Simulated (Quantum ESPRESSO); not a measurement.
## NaMgBr3 (invented, perovskite type): deformation potentials from strained cells

Aim: how do the band edges of NaMgBr3 (invented, perovskite type) move and split under small strains? The cell was relaxed beforehand at this level; its volume lies 2.7 % under that of the starting entry.

Calculated with Quantum ESPRESSO 7.5; DFT PBE, scalar-relativistic, plane waves, GBRV ultrasoft pseudopotentials.

## 1. Set-up

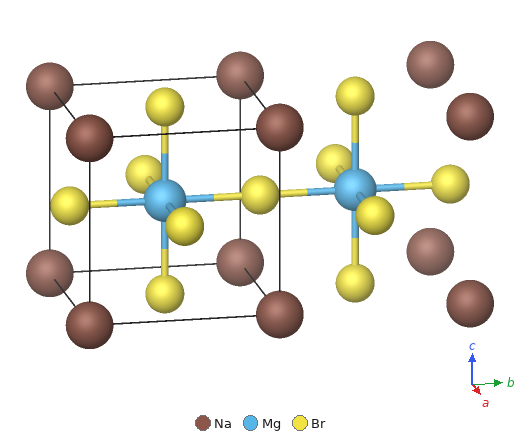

Start, viewed slightly off an axis; sodium brown, magnesium blue, bromine yellow. 1×2×1 cells are drawn. Some periodic images of atoms are drawn too.

## 2. Ground state

The self-consistent density of the unstrained cell, on which its band runs build.

scf.in

```
&control
   calculation = 'scf'
   prefix = 'x'
   outdir = './tmp'
   pseudo_dir = './pseudo'
   tprnfor = .true.
   tstress = .true.
/
&system
   ibrav = 0
   nat = 5
   ntyp = 3
   ecutwfc = 45.0
   ecutrho = 270.0
   occupations = 'fixed'
   nbnd = 22
/
&electrons
   conv_thr = 1.0d-12
   mixing_beta = 0.7
   electron_maxstep = 100
/
ATOMIC_SPECIES
 Na     22.9898  Na.upf
 Mg     24.3050  Mg.upf
 Br     79.9040  Br.upf
CELL_PARAMETERS angstrom
     5.311130960    0.000000000    0.000000000
     0.000000000    5.311130960    0.000000000
     0.000000000    0.000000000    5.311130960
ATOMIC_POSITIONS crystal
 Na     0.000000000   0.000000000   0.000000000
 Mg     0.500000000   0.500000000   0.500000000
 Br     0.500000000   0.500000000   0.000000000
 Br     0.500000000   0.000000000   0.500000000
 Br     0.000000000   0.500000000   0.500000000
K_POINTS automatic
 4 4 4 0 0 0
```

On the command line:

```sh
$ OMP_NUM_THREADS=1 mpirun -n 4 pw.x -nk 4 -in scf.in > scf.out
```

The program printed:

```text
Program PWSCF v.7.5

     This program is part of the open-source Quantum ESPRESSO suite
     for quantum simulation of materials; please cite
         "P. Giannozzi et al., J. Phys.:Condens. Matter 21 395502 (2009);
         "P. Giannozzi et al., J. Phys.:Condens. Matter 29 465901 (2017);
         "P. Giannozzi et al., J. Chem. Phys. 152 154105 (2020);
     in publications or presentations arising from this work. More details at

     Message from routine setup:
[...]
Total force =     0.000000     Total SCF correction =     0.000000

     Computing stress (Cartesian axis) and pressure

          total   stress  (Ry/bohr**3)                   (kbar)     P=        0.01
[...]
0.00000000   0.00000007   0.00000000            0.00        0.01        0.00
   0.00000000   0.00000000   0.00000007            0.00        0.00        0.01

     Writing all to output data dir ./tmp/x.save/ :
     XML data file, charge density, pseudopotentials, collected wavefunctions

   JOB DONE.
[key lines of the parts left out:]
!    total energy              =    -361.71486477 Ry
convergence has been achieved in  11 iterations
```

Wall time 15 s (4 MPI ranks of Arm Neoverse V1, shared host); peak memory 0.18 GiB.

A gap read on the k-mesh alone can miss the band edges.

Numbers from this step:

| Item | Value |
| --- | --- |
| free energy | -4921.3814 eV |
| energy per atom | -984.2763 eV |
| volume per atom | 29.96 Å³ |
| pressure | 0.001 GPa |
| gap on the ground-state mesh | 2.744 eV |

At this level the gap is 2.74 eV on the k-mesh of the self-consistent run, which can miss the band edges.

## 3. Curvature at the band edges

The curvature is taken from levels at small steps around each extremum, in 13 directions and at two step lengths.

bands.in

```
&control
  verbosity = 'high'
   calculation = 'bands'
   prefix = 'x'
   outdir = './tmp'
   pseudo_dir = './pseudo'
/
&system
  nbnd = 31
   ibrav = 0
   nat = 5
   ntyp = 3
   ecutwfc = 45.0
   ecutrho = 270.0
   occupations = 'fixed'
/
&electrons
  diago_full_acc = .true.
  diago_thr_init = 1.0d-9
   conv_thr = 1.0d-12
   mixing_beta = 0.7
   electron_maxstep = 100
/
ATOMIC_SPECIES
 Na     22.9898  Na.upf
 Mg     24.3050  Mg.upf
 Br     79.9040  Br.upf
CELL_PARAMETERS angstrom
     5.311130960    0.000000000    0.000000000
     0.000000000    5.311130960    0.000000000
     0.000000000    0.000000000    5.311130960
ATOMIC_POSITIONS crystal
 Na     0.000000000   0.000000000   0.000000000
 Mg     0.500000000   0.500000000   0.500000000
 Br     0.500000000   0.500000000   0.000000000
 Br     0.500000000   0.000000000   0.500000000
 Br     0.000000000   0.500000000   0.500000000
K_POINTS crystal
 159
   0.000000000  0.000000000  0.000000000 1
   0.006762342  0.000000000  0.000000000 1
   0.000000000  0.006762342  0.000000000 1
   0.000000000  0.000000000  0.006762342 1
   0.004781698  0.004781698  0.000000000 1
   0.004781698 -0.004781698  0.000000000 1
   0.004781698  0.000000000  0.004781698 1
   0.004781698  0.000000000 -0.004781698 1
      [... 151 more points cut here ...]
```

On the command line:

```sh
$ OMP_NUM_THREADS=1 mpirun -n 4 pw.x -nk 4 -in bands.in > bands.out
```

The program printed:

```text
[banner, memory and clock lines left out]
Program PWSCF v.7.5

     Atomic positions and unit cell read from directory:
     ./tmp/x.save/

     Message from routine setup:
     using ibrav=0 with symmetry is DISCOURAGED, use correct ibrav instead

     G-vector sticks info

     bravais-lattice index     =            0
     lattice parameter (alat)  =      10.0366  a.u.
     unit-cell volume          =    1011.0151 (a.u.)^3
     number of atoms/cell      =            5
     number of atomic types    =            3
     number of electrons       =        40.00
[...]
8.9202   8.9253   8.9260  11.3741  11.3742  11.3742  13.5017

          k = 0.0000 0.0000 0.0068 (  5137 PWs)   bands (ev):

[...]
8.9202   8.9253   8.9260  11.3741  11.3742  11.3742  13.5017

     [... levels at further points cut ...]
          k = 0.0146-0.0146-0.0146 (  5155 PWs)   bands (ev):

[...]
-11.9327 -11.1802 -11.1802  -1.2317  -1.2253  -1.2253   1.0734   1.0734
     1.0779   1.3323   1.3428   1.3428   4.6292   5.0870   8.9219   8.9253
     8.9253   8.9295   8.9295  11.3541  11.3763  11.3763  13.4966

     XML data file, pseudopotentials, collected wavefunctions
```

Wall time 1.7 min (4 MPI ranks); peak memory 0.12 GiB.

Numbers from this step:

```
gap                             : 2.744 eV
least direct gap at the extrema : 3.272 eV
```

Principal masses from central differences at 0.008 and 0.03 1/Å; none where several bands meet, where no mass tensor could be fitted or where the gap at the point is too small for a parabola; 0.04 and 0.08 1/Å away from Γ, extrapolated to zero step, since the plane-wave count jumps with k. Band extrema:

```tsv
band	point	k1	k2	k3	valleys in the zone	degeneracy	E - E_VBM (eV)	direct gap there (eV)	m1 (m_e)	m2 (m_e)	m3 (m_e)	DOS mass of one valley (m_e)	conductivity mass (m_e)	non-parabolicity (1/eV)
conduction	Γ	0	0	0	1	1	2.744	3.272	0.264	0.264	0.264	0.264	0.264	-
valence	R	-0.5	-0.5	-0.5	1	3	0	3.886	-	-	-	-	-	-
valence	Γ	0	0	0	1	3	-0.5283	3.272	-	-	-	-	-	-
```

The refined gap is 2.744 eV, within a few meV of the value on the ground-state mesh. The valence top is threefold here, which spin–orbit coupling would split.

## 4. Ground state of the strained cell: uniform, +1 %

Uniform scaling of the cell gives the volume potentials and the stiffness against it.

The cell differs from the one that the last finished run ended in (a 5.311 → 5.364 Å, b 5.311 → 5.364 Å, c 5.311 → 5.364 Å).

Edit scf.in of step 2 so:

```diff
@@ -18,3 +18,3 @@
 &electrons
-   conv_thr = 1.0d-12
+   conv_thr = 1.0d-10
    mixing_beta = 0.7
@@ -27,5 +27,5 @@
 CELL_PARAMETERS angstrom
-     5.311130960    0.000000000    0.000000000
-     0.000000000    5.311130960    0.000000000
-     0.000000000    0.000000000    5.311130960
+     5.364242270    0.000000000    0.000000000
+     0.000000000    5.364242270    0.000000000
+     0.000000000    0.000000000    5.364242270
 ATOMIC_POSITIONS crystal
```

On the command line:

```sh
$ OMP_NUM_THREADS=1 mpirun -n 4 pw.x -nk 4 -in scf.in > scf.out
```

The program printed:

```text
[banner, memory and clock lines left out]
Program PWSCF v.7.5

     Message from routine setup:
     using ibrav=0 with symmetry is DISCOURAGED, use correct ibrav instead

     G-vector sticks info

     bravais-lattice index     =            0
     lattice parameter (alat)  =      10.1369  a.u.
     unit-cell volume          =    1041.6498 (a.u.)^3
     number of atoms/cell      =            5
     number of atomic types    =            3
     number of electrons       =        40.00
[...]
atom    5 type  3   force =     0.00000000    0.00000000    0.00000000

     Total force =     0.000000     Total SCF correction =     0.000000

     Computing stress (Cartesian axis) and pressure

          total   stress  (Ry/bohr**3)                   (kbar)     P=       -7.21
[...]
0.00000000  -0.00004904   0.00000000            0.00       -7.21        0.00
   0.00000000   0.00000000  -0.00004904            0.00        0.00       -7.21

     XML data file, charge density, pseudopotentials, collected wavefunctions
[key lines of the parts left out:]
!    total energy              =    -361.71415939 Ry
convergence has been achieved in   9 iterations
```

Wall time 13 s (4 MPI ranks); peak memory 0.19 GiB; 53 s of CPU time.

The run ends at a pressure of -0.72 GPa.

## 5. Strained cell: uniform, +1 %

The levels at the band extrema in this cell.

bands.in

```
&control
  verbosity = 'high'
   calculation = 'bands'
   prefix = 'x'
   outdir = './tmp'
   pseudo_dir = './pseudo'
/
&system
  nbnd = 29
   ibrav = 0
   nat = 5
   ntyp = 3
   ecutwfc = 45.0
   ecutrho = 270.0
   occupations = 'fixed'
/
&electrons
  diago_full_acc = .true.
  diago_thr_init = 1.0d-9
   conv_thr = 1.0d-10
   mixing_beta = 0.7
   electron_maxstep = 100
/
ATOMIC_SPECIES
 Na     22.9898  Na.upf
 Mg     24.3050  Mg.upf
 Br     79.9040  Br.upf
CELL_PARAMETERS angstrom
     5.364242270    0.000000000    0.000000000
     0.000000000    5.364242270    0.000000000
     0.000000000    0.000000000    5.364242270
ATOMIC_POSITIONS crystal
 Na     0.000000000   0.000000000   0.000000000
 Mg     0.500000000   0.500000000   0.500000000
 Br     0.500000000   0.500000000   0.000000000
 Br     0.500000000   0.000000000   0.500000000
 Br     0.000000000   0.500000000   0.500000000
K_POINTS crystal
 2
   0.000000000  0.000000000  0.000000000 1
   0.500000000  0.500000000  0.500000000 1
```

On the command line:

```sh
$ OMP_NUM_THREADS=1 mpirun -n 4 pw.x -nk 4 -in bands.in > bands.out
```

The program printed:

```text
[banner, memory and clock lines left out]
Program PWSCF v.7.5

     Atomic positions and unit cell read from directory:
     ./tmp/x.save/

     Message from routine setup:
     using ibrav=0 with symmetry is DISCOURAGED, use correct ibrav instead

     Message from routine divide_et_impera:
     suboptimal parallelization: some nodes have no k-points

     G-vector sticks info

     bravais-lattice index     =            0
     lattice parameter (alat)  =      10.1369  a.u.
     unit-cell volume          =    1041.6498 (a.u.)^3
     number of atoms/cell      =            5
[...]
-73.4839 -50.0219 -40.2457 -40.2457 -40.2457 -21.9207 -21.9207 -21.9207
   -12.0733 -11.3764 -11.3764  -1.3568  -1.3568  -1.3568   0.8715   0.8715
     0.8715   1.1161   1.1161   1.1161   4.2542   4.8531   8.7029   8.7029
     8.7168   8.7168   8.7168  11.0059  11.0059

          k = 0.5000 0.5000 0.5000 (  5400 PWs)   bands (ev):

   -73.4839 -50.0219 -40.2458 -40.2458 -40.2458 -21.9209 -21.9209 -21.9209
   -11.5862 -11.5862 -11.5862  -3.0108  -0.6434  -0.6434  -0.6434   0.5440
     0.5440   1.6259   1.6259   1.6259   5.5354   7.4260   7.4260   7.4260
    10.2992  10.2992  10.2992  10.9378  11.3784

     XML data file, pseudopotentials, collected wavefunctions
```

Elapsed: 3 s, on 4 MPI ranks; peak memory 0.15 GiB.

From the highest filled level of the list; bands 1 to 20 are filled. Levels at the listed points:

```tsv
k1	k2	k3	band 18 (eV)	band 19 (eV)	band 20 (eV)	band 21 (eV)	band 22 (eV)	band 23 (eV)
0	0	0	-0.5098	-0.5098	-0.5098	2.628	3.227	7.077
0.5	0.5	0.5	0	0	0	3.909	5.8	5.8
```

## 6. Ground state of the strained cell: uniform, -1 %

The opposite sign, so that central differences cancel the even orders.

The cell differs from the one that the last finished run ended in (a 5.364 → 5.258 Å, b 5.364 → 5.258 Å, c 5.364 → 5.258 Å).

Edit scf.in of step 4 so:

```diff
@@ -27,5 +27,5 @@
 CELL_PARAMETERS angstrom
-     5.364242270    0.000000000    0.000000000
-     0.000000000    5.364242270    0.000000000
-     0.000000000    0.000000000    5.364242270
+     5.258019650    0.000000000    0.000000000
+     0.000000000    5.258019650    0.000000000
+     0.000000000    0.000000000    5.258019650
 ATOMIC_POSITIONS crystal
```

On the command line:

```sh
$ OMP_NUM_THREADS=1 mpirun -n 4 pw.x -nk 4 -in scf.in > scf.out
```

The program printed:

```text
[banner, memory and clock lines left out]
Program PWSCF v.7.5

     Message from routine setup:
     using ibrav=0 with symmetry is DISCOURAGED, use correct ibrav instead

     G-vector sticks info

     bravais-lattice index     =            0
     lattice parameter (alat)  =       9.9362  a.u.
     unit-cell volume          =     980.9869 (a.u.)^3
     number of atoms/cell      =            5
     number of atomic types    =            3
     number of electrons       =        40.00
[...]
atom    5 type  3   force =     0.00000000    0.00000000    0.00000000

     Total force =     0.000000     Total SCF correction =     0.000000

     Computing stress (Cartesian axis) and pressure

          total   stress  (Ry/bohr**3)                   (kbar)     P=        8.35
[...]
0.00000000   0.00005676   0.00000000            0.00        8.35        0.00
   0.00000000   0.00000000   0.00005676            0.00        0.00        8.35

     XML data file, charge density, pseudopotentials, collected wavefunctions
[key lines of the parts left out:]
!    total energy              =    -361.71396588 Ry
convergence has been achieved in   9 iterations
```

It took 13 s on 4 MPI ranks; peak memory 0.18 GiB.

The run ends at a pressure of 0.83 GPa.

## 7. Strained cell: uniform, -1 %

Edit bands.in of step 5 so:

```diff
@@ -28,5 +28,5 @@
 CELL_PARAMETERS angstrom
-     5.364242270    0.000000000    0.000000000
-     0.000000000    5.364242270    0.000000000
-     0.000000000    0.000000000    5.364242270
+     5.258019650    0.000000000    0.000000000
+     0.000000000    5.258019650    0.000000000
+     0.000000000    0.000000000    5.258019650
 ATOMIC_POSITIONS crystal
```

On the command line:

```sh
$ OMP_NUM_THREADS=1 mpirun -n 4 pw.x -nk 4 -in bands.in > bands.out
```

The program printed:

```text
[banner, memory and clock lines left out]
Program PWSCF v.7.5

     Atomic positions and unit cell read from directory:
     ./tmp/x.save/

     Message from routine setup:
     using ibrav=0 with symmetry is DISCOURAGED, use correct ibrav instead

     Message from routine divide_et_impera:
     suboptimal parallelization: some nodes have no k-points

     G-vector sticks info

     bravais-lattice index     =            0
     lattice parameter (alat)  =       9.9362  a.u.
     unit-cell volume          =     980.9869 (a.u.)^3
     number of atoms/cell      =            5
[...]
-72.8394 -49.4586 -39.6046 -39.6046 -39.6046 -21.3584 -21.3584 -21.3584
   -11.7893 -10.9737 -10.9737  -1.0947  -1.0947  -1.0947   1.2908   1.2908
     1.2908   1.5824   1.5824   1.5824   4.9911   5.3193   9.1300   9.1300
     9.1300   9.1562   9.1562  11.7572  11.7572

          k = 0.5000 0.5000 0.5000 (  4896 PWs)   bands (ev):

   -72.8394 -49.4586 -39.6046 -39.6046 -39.6046 -21.3586 -21.3586 -21.3586
   -11.2191 -11.2191 -11.2191  -2.8089  -0.3827  -0.3827  -0.3827   0.9883
     0.9883   2.1299   2.1299   2.1299   5.9870   8.0358   8.0358   8.0358
    11.0442  11.0442  11.0442  12.0024  12.0024

     XML data file, pseudopotentials, collected wavefunctions
```

Elapsed: 3.2 s, on 4 MPI ranks; peak memory 0.15 GiB; 13 s of CPU time.

From the highest filled level of the list; bands 1 to 20 are filled. Levels at the listed points:

```tsv
k1	k2	k3	band 18 (eV)	band 19 (eV)	band 20 (eV)	band 21 (eV)	band 22 (eV)	band 23 (eV)
0	0	0	-0.5475	-0.5475	-0.5475	2.861	3.189	7
0.5	0.5	0.5	0	0	0	3.857	5.906	5.906
```

## 8. Ground state of the strained cell: along z, +1 %

A stretch along z lowers the symmetry: it can split degenerate edges and shift valleys on the z axis against those on x and y.

The cell differs from the one that the last finished run ended in (a 5.258 → 5.311 Å, b 5.258 → 5.311 Å, c 5.258 → 5.364 Å).

Edit scf.in of step 6 so:

```diff
@@ -27,5 +27,5 @@
 CELL_PARAMETERS angstrom
-     5.258019650    0.000000000    0.000000000
-     0.000000000    5.258019650    0.000000000
-     0.000000000    0.000000000    5.258019650
+     5.311130960    0.000000000    0.000000000
+     0.000000000    5.311130960    0.000000000
+     0.000000000    0.000000000    5.364242270
 ATOMIC_POSITIONS crystal
```

On the command line:

```sh
$ OMP_NUM_THREADS=1 mpirun -n 4 pw.x -nk 4 -in scf.in > scf.out
```

The program printed:

```text
[banner, memory and clock lines left out]
Program PWSCF v.7.5

     Message from routine setup:
     using ibrav=0 with symmetry is DISCOURAGED, use correct ibrav instead

     G-vector sticks info

     bravais-lattice index     =            0
     lattice parameter (alat)  =      10.0366  a.u.
     unit-cell volume          =    1021.1252 (a.u.)^3
     number of atoms/cell      =            5
     number of atomic types    =            3
     number of electrons       =        40.00
[...]
atom    5 type  3   force =     0.00000000    0.00000000    0.00000000

     Total force =     0.000000     Total SCF correction =     0.000000

     Computing stress (Cartesian axis) and pressure

          total   stress  (Ry/bohr**3)                   (kbar)     P=       -2.47
[...]
0.00000000  -0.00001022   0.00000000            0.00       -1.50        0.00
   0.00000000   0.00000000  -0.00002995            0.00        0.00       -4.41

     XML data file, charge density, pseudopotentials, collected wavefunctions
[key lines of the parts left out:]
!    total energy              =    -361.71473265 Ry
convergence has been achieved in  10 iterations
```

Wall time 19 s (4 MPI ranks); peak memory 0.19 GiB; 76 s of CPU time.

The run ends at a pressure of -0.25 GPa.

## 9. Strained cell: along z, +1 %

Edit bands.in of step 7 so:

```diff
@@ -28,5 +28,5 @@
 CELL_PARAMETERS angstrom
-     5.258019650    0.000000000    0.000000000
-     0.000000000    5.258019650    0.000000000
-     0.000000000    0.000000000    5.258019650
+     5.311130960    0.000000000    0.000000000
+     0.000000000    5.311130960    0.000000000
+     0.000000000    0.000000000    5.364242270
 ATOMIC_POSITIONS crystal
```

On the command line:

```sh
$ OMP_NUM_THREADS=1 mpirun -n 4 pw.x -nk 4 -in bands.in > bands.out
```

The program printed:

```text
[banner, memory and clock lines left out]
Program PWSCF v.7.5

     Atomic positions and unit cell read from directory:
     ./tmp/x.save/

     Message from routine setup:
     using ibrav=0 with symmetry is DISCOURAGED, use correct ibrav instead

     Message from routine divide_et_impera:
     suboptimal parallelization: some nodes have no k-points

     G-vector sticks info

     bravais-lattice index     =            0
     lattice parameter (alat)  =      10.0366  a.u.
     unit-cell volume          =    1021.1252 (a.u.)^3
     number of atoms/cell      =            5
[...]
-73.2722 -49.8374 -40.0356 -40.0348 -40.0348 -21.7369 -21.7365 -21.7365
   -11.9815 -11.2519 -11.2399  -1.2785  -1.2785  -1.2601   1.0008   1.0104
     1.0104   1.2635   1.2635   1.2746   4.4949   5.0032   8.8405   8.8405
     8.8442   8.8574   8.8744  11.2134  11.2695

          k = 0.5000 0.5000 0.4950 (  5248 PWs)   bands (ev):

   -73.2722 -49.8374 -40.0357 -40.0349 -40.0349 -21.7370 -21.7366 -21.7366
   -11.4792 -11.4792 -11.4434  -2.9464  -0.5786  -0.5490  -0.5490   0.6849
     0.6907   1.7803   1.7803   1.8053   5.6834   7.5617   7.6558   7.6558
    10.5363  10.5363  10.5519  11.3314  11.5596

     XML data file, pseudopotentials, collected wavefunctions
```

It took 3.2 s on 4 MPI ranks; peak memory 0.15 GiB; 12 s of CPU time.

From the highest filled level of the list; bands 1 to 20 are filled. Levels at the listed points:

```tsv
k1	k2	k3	band 18 (eV)	band 19 (eV)	band 20 (eV)	band 21 (eV)	band 22 (eV)	band 23 (eV)
0	0	0	-0.5418	-0.5418	-0.5306	2.69	3.198	7.035
0.5	0.5	0.5	-0.025	-0.025	0	3.878	5.756	5.851
```

(Continued in part 2 of 2.)

[Launcher and loader lines and one remark on files are left out of these logs.]

[Logs are printed without paths, hosts, clocks, repeated set-up lines and the standing remarks that a program may print on its own settings, such as how far it seeks lower states.]

[Hosts, paths, dates, database ids (printed as entryN), source tags and the programs' standing remarks are cut or masked in the printed files.]
